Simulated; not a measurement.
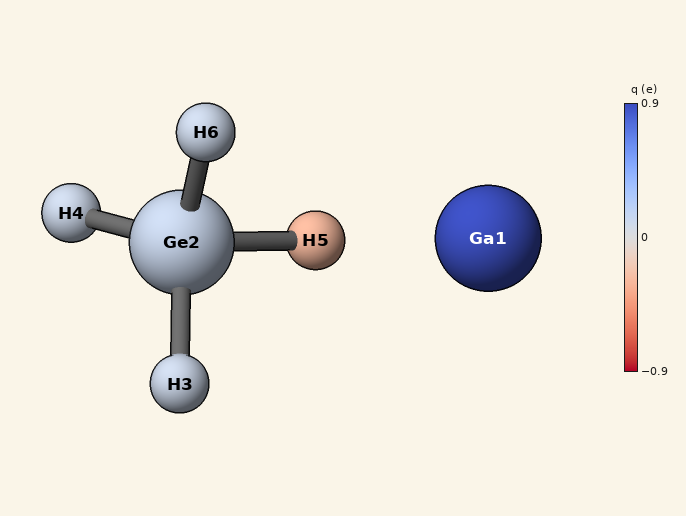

Atoms are coloured by their Mulliken charges. The species has charge +1 and is a spin singlet. The geometry was computed by an optimisation with PBE0-D4/def2-TZVP. No frequency run is at hand to confirm it as a minimum. Method: RKS PBE0-D4/def2-TZVP.

Which atom carries the highest charge (most positive or least negative)?

Answer. Ga1 (0.88 e).

And the lowest?

Answer. H5 (−0.29 e).

List the Mulliken charges.

```tsv
atom	value (e)
Ga1	0.88
Ge2	0.12
H3	0.10
H4	0.10
H5	−0.29
H6	0.10
```

Mulliken values depend strongly on the basis set and can even reverse the polarity of a bond.

Timing: the PBE0-D4/def2-TZVP run behind this (6 atoms in its input) needed 61 s (wall time) on 2 threads of Arm Neoverse V1. The host was shared, so the time is rough. The program was a development build.
